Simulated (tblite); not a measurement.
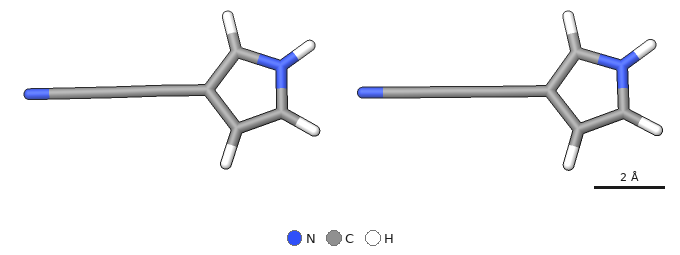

Two geometries of C7H4N2, drawn at one scale. One is the start of a relaxation, the other its converged end. A stick model, seen at a tilt.

Computed with tblite 0.8.0, GFN2-xTB geometry optimisation, gas phase. 

> Which geometry has the lower energy?

The left one is the relaxed one. Over 40 geometry steps the energy falls by 56.6 kJ/mol. The atom that moves furthest after the best rigid fit is an N atom (0.19 Å). Largest moves by element: N 0.19 Å, C 0.16 Å, H 0.09 Å. Among the contacts that change: C–C 1.524 → 1.356 Å, C–C 1.422 → 1.395 Å, C–N 1.175 → 1.151 Å, C–N 1.371 → 1.352 Å. Among the angles between lasting bonds that change: N–C–H 119.8° → 122.5°, C–C–H 132.3° → 129.6°.

The GFN2-xTB geometry optimisation behind this (13 atoms in its input) took 0.17 s of wall time on one thread of Arm Neoverse V2, with a peak memory of 0.18 GiB. The host was shared with other jobs.
